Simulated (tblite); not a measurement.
# singlet C2H7Si+ at GFN1-xTB

We compute energy and forces of singlet C2H7Si+. The job is set up through a Python script.

The results are computed with tblite 0.8.0.

18 further runs of the same task are left out: 18 set aside as unsound or not needed.

### Step 1. The molecule

C2H7Si+ has 10 atoms, charge +1, and is taken as a singlet. SMILES of the parent species: `[CH2]C[SiH3]`. Geometry: relaxed at GFN2-xTB. This is one conformer, not always the lowest. That shape belongs to the parent species and isn't relaxed for this state.

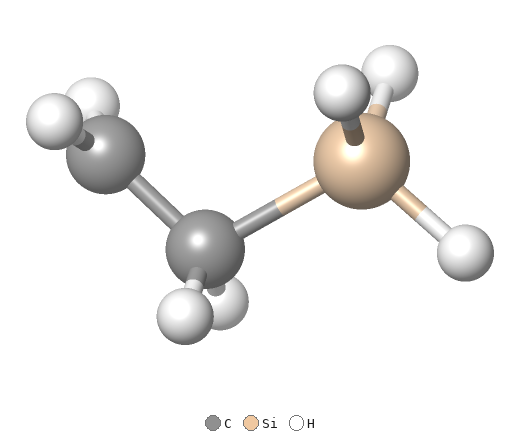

The structure, seen from a chosen angle (carbon grey, silicon light orange, hydrogen white).

### Step 2. Energy and forces at GFN1-xTB

calc.py reads:

```python
"""GFN1-xTB energy and gradient"""
import json
import numpy as np
from tblite.interface import Calculator

symbols = ["C", "C", "Si", "H", "H", "H", "H", "H", "H", "H"]
numbers = np.array([6, 6, 14, 1, 1, 1, 1, 1, 1, 1])
positions = np.array([
    [-0.748720, 0.587750, -1.151520],
    [-0.780160, -0.213210, 0.060250],
    [1.021890, -0.279400, 0.774560],
    [-0.489100, 0.144750, -2.093020],
    [-0.834710, 1.655630, -1.103220],
    [-1.103190, -1.235180, -0.135470],
    [-1.429380, 0.221950, 0.819200],
    [1.441270, 1.091190, 1.061960],
    [1.881350, -0.894350, -0.235160],
    [1.040760, -1.079130, 2.002410],
]) / 0.529177210903  # angstrom to bohr

calculator = Calculator("GFN1-xTB", numbers, positions, charge=1, uhf=0)
calculator.set("verbosity", 0)
calculator.set("accuracy", 0.1)
wfn = calculator.singlepoint()

print(f"total energy: {wfn.get('energy') * 627.5095:.8f} kcal/mol")
eps = np.atleast_2d(wfn.get("orbital-energies")) * 27.211386
occ = np.atleast_2d(wfn.get("orbital-occupations"))
filled = occ.sum(axis=0) if eps.shape[0] == 1 else occ[0]
homo = np.nonzero(filled > 0.5)[0].max()
print("  MO   occupation   energy/eV")
for i in range(max(0, homo - 4), min(eps.shape[1], homo + 5)):
    print(f"{i + 1:4d} {filled[i]:10.4f} {eps[0, i]:12.4f}")
mu = wfn.get("dipole") * 2.541746
print(f"Dipole moment: {np.linalg.norm(mu):.4f} D, components " + " ".join(f"{c:.4f}" for c in mu))
q = wfn.get("charges")
g = wfn.get("gradient")
print("atom     charge      dE/dx        dE/dy        dE/dz   (Eh/bohr)")
for i, s in enumerate(symbols):
    print(f"{s:<2}{i + 1:<3} {q[i]:9.4f} {g[i, 0]:12.7f} {g[i, 1]:12.7f} {g[i, 2]:12.7f}")
print(f"gradient norm {np.linalg.norm(g):.6f} Eh/bohr")
out = {k: np.asarray(wfn.get(k)).tolist() for k in ("energy", "gradient", "charges", "dipole", "orbital-energies", "orbital-occupations")}
out.update(symbols=symbols, positions=(positions * 0.529177210903).tolist())
json.dump(out, open("results.json", "w"))
```

Command:

```bash
python calc.py
```

The program printed:

```text
total energy: -5847.79728532 kcal/mol
  MO   occupation   energy/eV
   5     2.0000     -20.6146
   6     2.0000     -19.6954
   7     2.0000     -18.9993
   8     2.0000     -17.9541
   9     2.0000     -17.9047
  10     0.0000     -15.8765
  11     0.0000     -11.1792
  12     0.0000     -10.5690
  13     0.0000     -10.3971
Dipole moment: 2.0002 D, components -1.7945 0.1717 -0.8668
atom     charge      dE/dx        dE/dy        dE/dz   (Eh/bohr)
C 1      0.1282   -0.0058400    0.0336392   -0.0533961
C 2     -0.0500    0.0352566   -0.0330049    0.0623921
Si3      0.4652   -0.0297527    0.0016811   -0.0127027
H 4      0.1148    0.0001651    0.0023893    0.0067666
H 5      0.1149    0.0021272   -0.0067736    0.0007532
H 6      0.1322   -0.0077474    0.0079289   -0.0001844
H 7      0.1319   -0.0047396   -0.0049496   -0.0086194
H 8     -0.0183    0.0026057    0.0004982    0.0008565
H 9     -0.0184    0.0026894   -0.0001556    0.0005379
H 10    -0.0005    0.0052357   -0.0012531    0.0035964
gradient norm 0.108145 Eh/bohr
```

Run time: 0.24 s. Hardware: 1 thread of Intel Xeon at 2.70GHz, shared host.

### Step 3. What came out

Level: GFN1-xTB.

| quantity | value |
| --- | --- |
| total energy | -9.31906 Eh |
| HOMO energy | -17.90 eV |
| LUMO energy | -15.88 eV |
| HOMO–LUMO gap | 2.03 eV |
| largest force on an atom | 4.057 eV/Å |

Mulliken charges run from -0.05 on C2 to +0.47 on Si3.
